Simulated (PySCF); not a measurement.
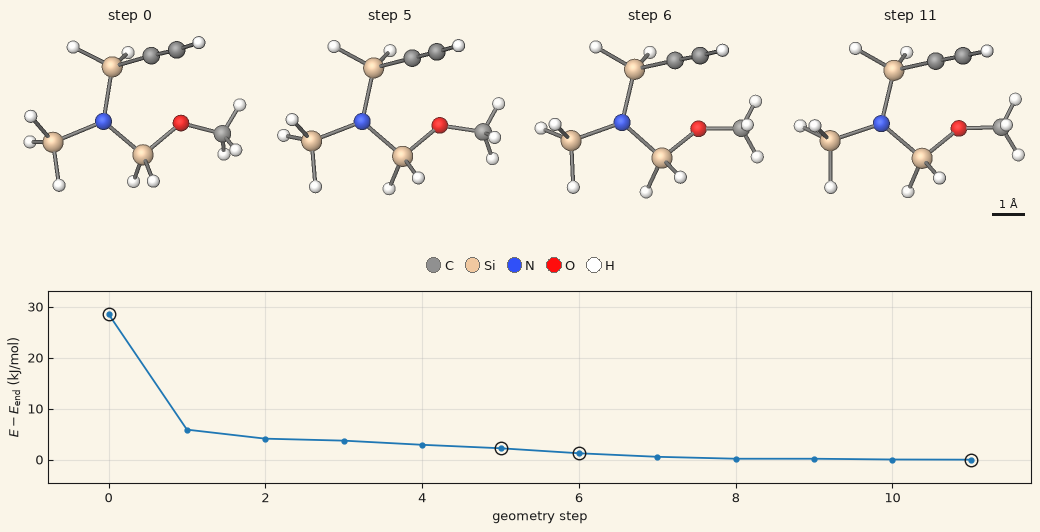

Frames of a relaxation of C3H11NOSi3, marked on the history of the run. A ball-and-stick model, seen at a tilt.

The start comes from GFN2-xTB. Its atoms were then displaced at random by about 0.01 Å.

The calculation used PBE0-D3(BJ)/def2-SVP geometry optimisation, gas phase in PySCF. 

What happens along the run?

Answer. The atom that moves furthest after the best rigid fit is an H atom (0.95 Å). By element the largest moves are H 0.95 Å, O 0.45 Å, C 0.34 Å, Si 0.14 Å, N 0.13 Å. Some distances before and after: N–Si 1.689 → 1.742 Å, H–Si 1.447 → 1.494 Å, O–Si 1.617 → 1.662 Å, C–H 1.070 → 1.104 Å. Among the angles between lasting bonds that change: Si–N–Si 118.3° → 122.2°, N–Si–H 109.8° → 113.7°, H–Si–H 112.8° → 109.0°. Among other motions, groups turn about O–Si by about 45°, N–Si by about 20°. After 11 geometry steps the energy has fallen by 28.6 kJ/mol. Cost: 5.8 min on 1 thread of Arm Neoverse N1, on a shared host. From step 0 to 5: an H atom moves most (0.43 Å), energy −26.3 kJ/mol. From step 5 to 6: an H atom moves most (0.49 Å), energy −0.98 kJ/mol. From step 6 to 11: an H atom moves most (0.22 Å), energy −1.26 kJ/mol.
